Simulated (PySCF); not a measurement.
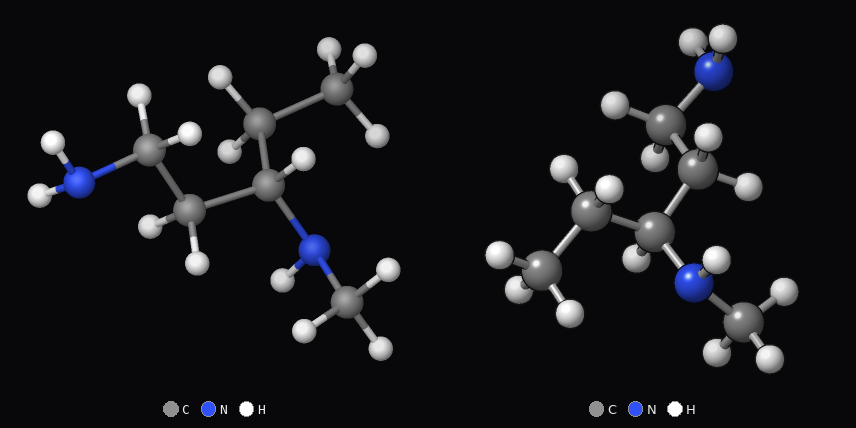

The same structure drawn twice, from different directions.

Description:

The molecule is C6H16N2. Its SMILES string is `CC[C@@H](CCN)NC`. It has no ring. Among its groups: primary amine, secondary amine. The point group is C1. Coordination: 6 C tetrahedral; 2 N trigonal pyramidal.

The parts below concern this one geometry. Atoms keep their numbers from picture to picture. The computed structure is the end point of a PBE0-D3(BJ)/def2-SVP optimisation. No frequency run is at hand to confirm it as a minimum.

**Shape**

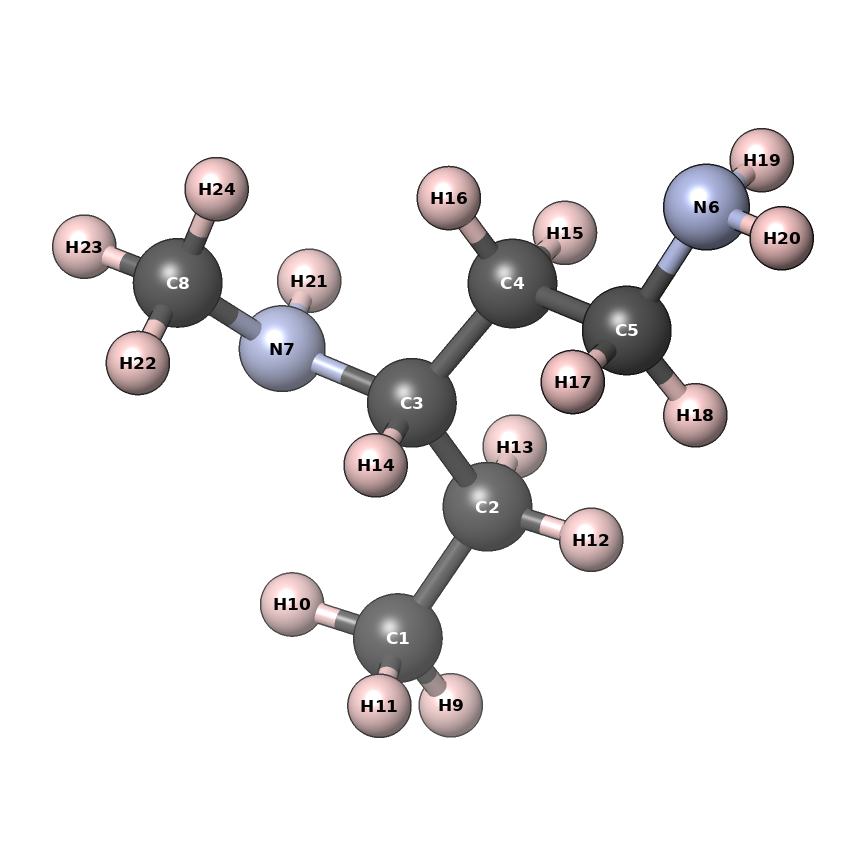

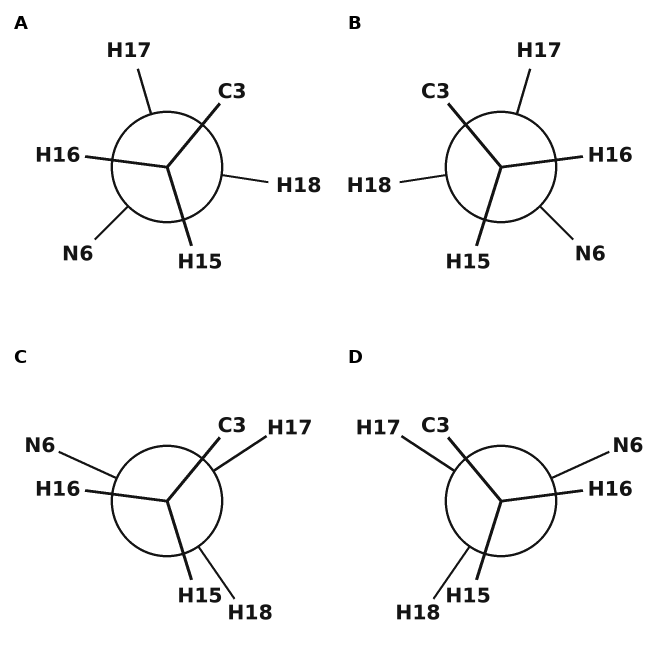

Distant atoms are faded towards the background colour. Bonds that would overlap in a projection are set slightly apart. No frequency run is at hand to confirm it as a minimum.

Which Newman projection shows the view along C4–C5, with C4 in front?

Answer. A. The torsion angle C3–C4–C5–N6 is −175°, antiperiplanar (anti).

**Electronic properties**

No frequency run is at hand to confirm it as a minimum. Method: PBE0/pcSseg-1 in tetrahydrofuran (IEF-PCM) (PySCF 2.14.0).

Give the dipole moment at this level.

Answer. 1.67 D.

Give the HOMO energy (Kohn–Sham orbital) at this level.

Answer. −6.18 eV.

What is the HOMO–LUMO gap?

Answer. 7.92 eV.

**Charges**

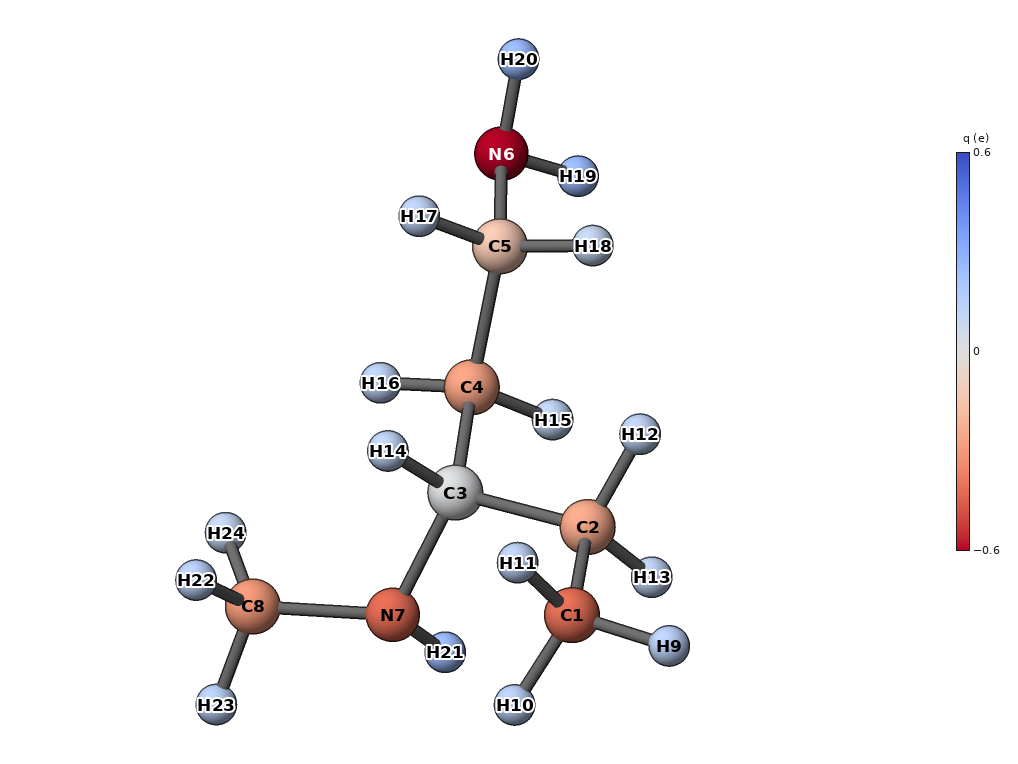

Atoms are coloured by their IAO charges. No frequency run is at hand to confirm it as a minimum. Level of theory: PBE0/pcSseg-1 in chloroform (IEF-PCM) (PySCF 2.14.0).

List the IAO charges.

| atom | value (e) |
| --- | --- |
| C1 | −0.41 |
| C2 | −0.25 |
| C3 | 0.01 |
| C4 | −0.27 |
| C5 | −0.13 |
| N6 | −0.60 |
| N7 | −0.42 |
| C8 | −0.30 |
| H9 | 0.13 |
| H10 | 0.14 |
| H11 | 0.13 |
| H12 | 0.13 |
| H13 | 0.12 |
| H14 | 0.12 |
| H15 | 0.12 |
| H16 | 0.13 |
| H17 | 0.13 |
| H18 | 0.10 |
| H19 | 0.25 |
| H20 | 0.25 |
| H21 | 0.24 |
| H22 | 0.14 |
| H23 | 0.15 |
| H24 | 0.10 |

**Quadrupole coupling**

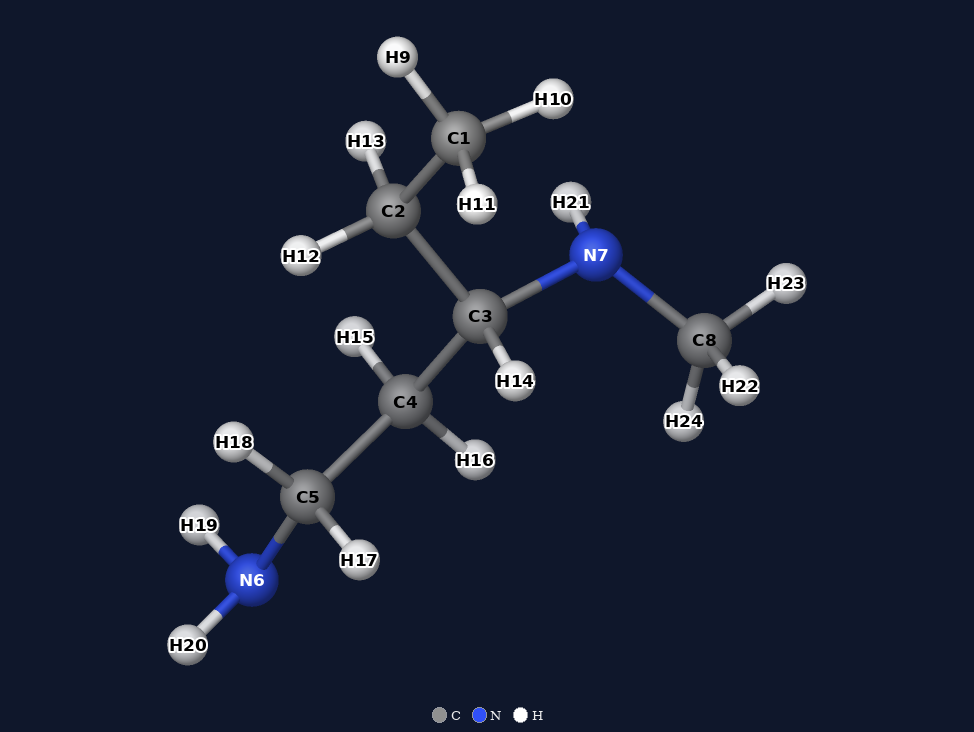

No frequency run is at hand to confirm it as a minimum. Electric field gradients from the ground-state density, PBE0/pcSseg-1 in chloroform (IEF-PCM) (PySCF 2.14.0), non-relativistic apart from any core potentials.

Give the largest field-gradient component, the quadrupole coupling constant and the asymmetry for 14N at N6 (Q = 20.44 mb), 14N at N7 (Q = 20.44 mb), 2H at H9 (Q = 2.86 mb), 2H at H10 (Q = 2.86 mb), 2H at H11 (Q = 2.86 mb), 2H at H12 (Q = 2.86 mb).

| atom | V_zz (a.u.) | e²qQ/h (MHz) | η |
| --- | --- | --- | --- |
| N6 | −1.118 | −5.37 | 0.14 |
| N7 | −1.252 | −6.01 | 0.10 |
| H9 | 0.294 | 0.198 | 0.02 |
| H10 | 0.292 | 0.197 | 0.02 |
| H11 | 0.291 | 0.196 | 0.03 |
| H12 | 0.287 | 0.193 | 0.03 |

Wall-clock times with 24 atoms in the input: PBE0/pcSseg-1 NMR shielding (2 runs), 1.8 to 1.9 min each; PBE0-D3(BJ)/def2-SVP geometry optimisation, 3 min. They ran on one thread (processor not recorded). Each time covers all that its run computed.
